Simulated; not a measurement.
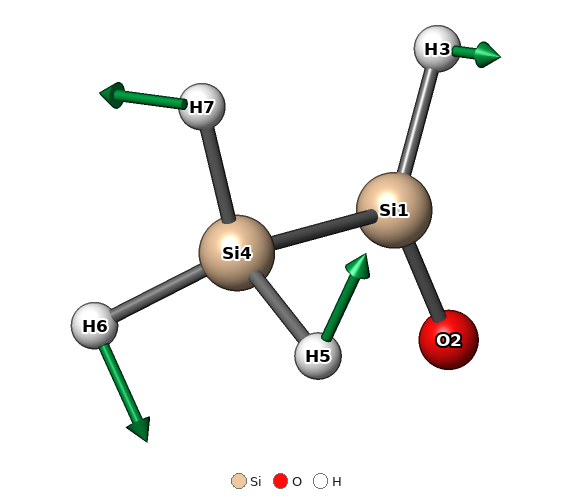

The arrows show one normal mode. Harmonic vibrations computed with RKS PBE0-D4/def2-TZVP at a stationary point of the same level. It is a saddle point of order 1.

**What kind of motion is it?**

A torsion or out-of-plane motion in which bond lengths and bond angles hardly change.

**At what wavenumber does it lie?**

45i cm⁻¹; it is mode 1 of 15 counted from the lowest.

Timing: the PBE0-D4/def2-TZVP vibrational analysis behind this (7 atoms in its input) took 67 s on 4 threads of Intel Xeon at 2.5 GHz. The host was shared with other jobs. The program was a development build.
